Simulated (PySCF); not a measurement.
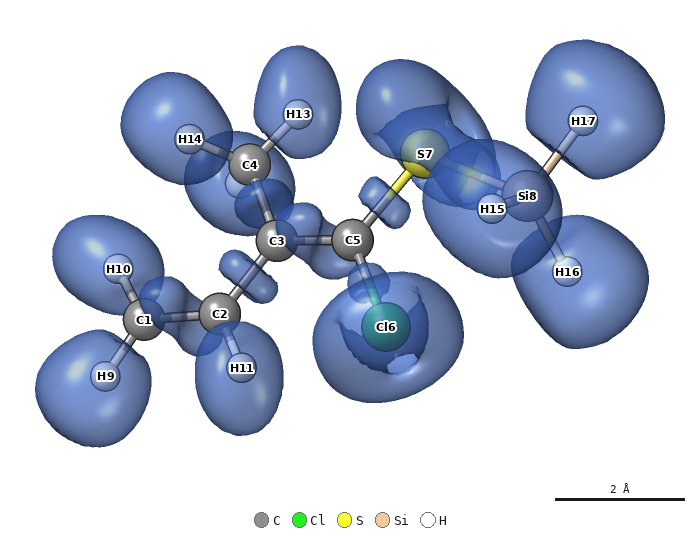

*C5H9ClSSi (SMILES C=C/C(C)=C(\Cl)S[SiH3]). Isosurface of the ELF at 0.8 (blue), seen at a tilt. Only the valence region is drawn (cores and ρ < 0.01 e/Å³ removed).*

Geometry: GFN2-xTB.

Method: CAM-B3LYP/def2-SVPD, SCF density, gas phase in PySCF.

```xyz
17

C    -2.8736   -0.9421    1.0645
C    -1.5489   -0.9871    0.9435
C    -0.7372   -0.0055    0.2502
C    -1.4317    1.1602   -0.3888
C     0.6020   -0.1238    0.1750
Cl    1.4401   -1.4565    0.9088
S     1.6378    1.0264   -0.6591
Si    3.6277    0.2411   -0.3026
H    -3.4060   -1.7134    1.5939
H    -3.4730   -0.1521    0.6477
H    -1.0158   -1.8150    1.3898
H    -2.1433    0.8058   -1.1320
H    -0.7170    1.8170   -0.8736
H    -1.9739    1.7267    0.3661
H     3.8678    0.2427    1.1321
H     3.7283   -1.0650   -0.9352
H     4.4098    1.2527   -0.9970
```

### What do the ELF domains correspond to?

The surface consists of four regions between bonded C–C atoms (shared pairs), one region between bonded C–Cl atoms (shared pairs), one region between bonded C–S atoms (shared pairs), nine regions around hydrogen nuclei, one region on S in which the atom's valence shell and bonds are merged and one ring or bowl of non-bonding electrons around Cl. Along the contacts the grid gives the following. C–C (1.33 Å): the ELF peaks at about 0.95 between the atoms; a multiple bond. C–Cl (1.74 Å): the ELF peaks at about 0.90 between the atoms: a shared electron pair.

The TDDFT CAM-B3LYP/def2-SVPD run behind this (17 atoms in its input) needed 2.5 min of wall time on one thread of Arm Neoverse N1, with a peak memory of 1.2 GiB. The host was shared with other jobs.
